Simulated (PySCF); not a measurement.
**Run report: C₂H₄O₂, NMR shielding calculation**

System: C₂H₄O₂, SMILES CC(=O)O.
Method: GIAO BHandHLYP/pcSseg-1 NMR shielding, non-relativistic, IEF-PCM cyclohexane (PySCF 2.14.0).

The geometry comes from this level: GFN2-xTB. Figures and captions count atoms from 1; the log counts them from 0 in places.

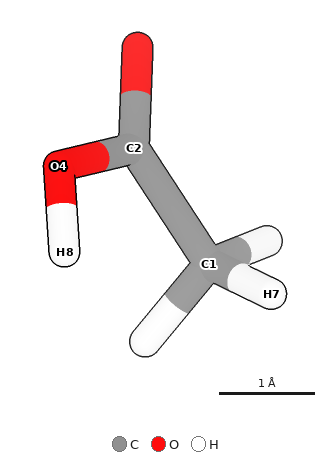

*The structure (stick view, seen at a tilt; atoms are numbered from 1 in the order of the input).*

Bond lengths as drawn: C–C 1.51 Å, C–H 1.09 Å, C–O 1.19 to 1.35 Å and H–O 0.97 Å.

## The input
```
{"job": {"kind": "nmr", "xc": "BHandHLYP", "basis": "pcSseg-1", "solvent": "cyclohexane", "pop": false}, "charge": 0, "multiplicity": 1}
C     -0.801443    -0.053861    -0.024475
C      0.587638     0.528081    -0.159067
O      0.826458     1.636010    -0.535013
O      1.582805    -0.313380     0.185589
H     -1.537076     0.687116    -0.321777
H     -0.983166    -0.345522     1.008981
H     -0.899574    -0.932320    -0.660659
H      1.257559    -1.176303     0.472958
```

The first line tells a small driver script what to run in PySCF; the rest is the geometry in Å.

Machine: 1 CPU thread, shared host.

Command:
```bash
OMP_NUM_THREADS=1 python <driver script> task.json out
```

## The program's output
```
coarse grid: 6824 points
cycle   1  E = -228.7559708723  dE =  6.789e-01  |g| = 8.828e-01  |ddm| = 2.336e+00
cycle   2  E = -228.6662147637  dE =  8.976e-02  |g| = 1.170e+00  |ddm| = 1.165e+00
cycle   3  E = -228.9006795393  dE = -2.345e-01  |g| = 1.168e-01  |ddm| = 7.179e-01
cycle   4  E = -228.9027547174  dE = -2.075e-03  |g| = 5.413e-02  |ddm| = 8.790e-02
cycle   5  E = -228.9032474335  dE = -4.927e-04  |g| = 8.603e-03  |ddm| = 3.332e-02
cycle   6  E = -228.9032661874  dE = -1.875e-05  |g| = 3.046e-03  |ddm| = 8.174e-03
cycle   7  E = -228.9032687365  dE = -2.549e-06  |g| = 7.820e-04  |ddm| = 3.096e-03
final grid: 66320 points
cycle   8  E = -228.9364057472  dE = -1.006e-05  |g| = 2.601e-03  |ddm| = 7.803e-03
cycle   9  E = -228.9364056696  dE =  7.761e-08  |g| = 2.866e-03  |ddm| = 3.124e-03
cycle  10  E = -228.9364072473  dE = -1.578e-06  |g| = 4.425e-04  |ddm| = 1.735e-03
cycle  11  E = -228.9364072831  dE = -3.585e-08  |g| = 1.317e-04  |ddm| = 3.133e-04
cycle  12  E = -228.9364072869  dE = -3.756e-09  |g| = 4.355e-05  |ddm| = 1.288e-04
cycle  13  E = -228.9364072873  dE = -3.588e-10  |g| = 1.239e-05  |ddm| = 2.979e-05
```

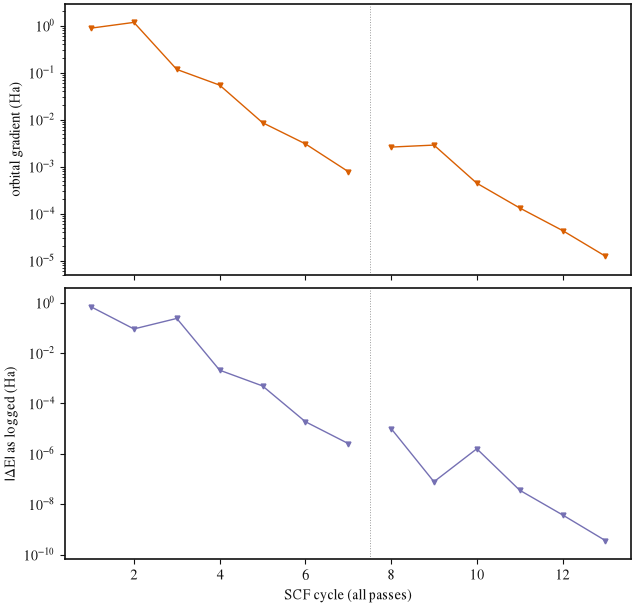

*Convergence of the self-consistent field: orbital gradient and size of the energy change against the SCF cycle. The dotted line marks the change from a coarse to the final integration grid.*

The first 7 cycles use a coarse grid, the final grid takes over at cycle 8, and the field converges after 13 cycles in all.

```
converged SCF energy = -228.9364072873

GIAO shielding tensors (ppm)
atom      isotropic    diamagn.    paramagn.     s11        s22        s33       span
  0 C      162.163     251.533     -89.370    135.901    156.848    193.740     57.839
  1 C       10.327     247.060    -236.733    -99.139     50.229     79.890    179.028
  2 O     -118.088     400.827    -518.915   -436.818   -205.079    287.634    724.452
  3 O      127.446     393.342    -265.896    -49.944    183.418    248.863    298.807
  4 H       29.752      29.726       0.026     25.726     28.184     35.347      9.622
  5 H       29.706      30.319      -0.613     26.555     28.469     34.094      7.539
  6 H       29.706      30.312      -0.606     26.552     28.471     34.095      7.543
  7 H       25.413      32.338      -6.926     20.921     24.813     30.503      9.582
```

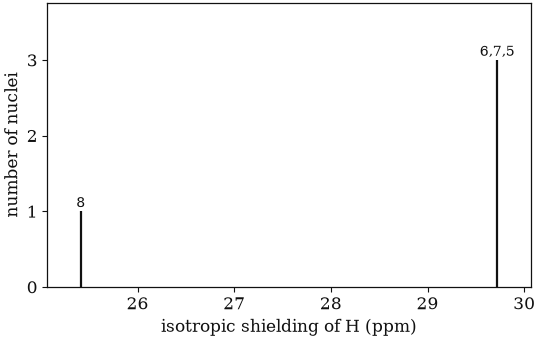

*Isotropic shieldings of the hydrogen nuclei in this fixed geometry, labelled by atom number; shielding grows to the right, so chemical shift grows to the left.*

The least shielded is H8 (25.4 ppm), the most shielded H5 (29.8 ppm).

## Summary

| quantity | value |
| --- | --- |
| outcome | converged |
| total energy | −228.936407 hartree |
| HOMO | −9.74 eV |
| LUMO | 1.62 eV |
| dipole moment | 5.09 D |
| isotropic shielding, C | 10.3 to 162.2 ppm |
| isotropic shielding, O | −118.1 to 127.4 ppm |
| isotropic shielding, H | 25.4 to 29.8 ppm |
| wall time | 3 s |
| peak memory | 0.42 GiB |

Hardware: one thread of Arm Neoverse V1. The machine was shared with other jobs.
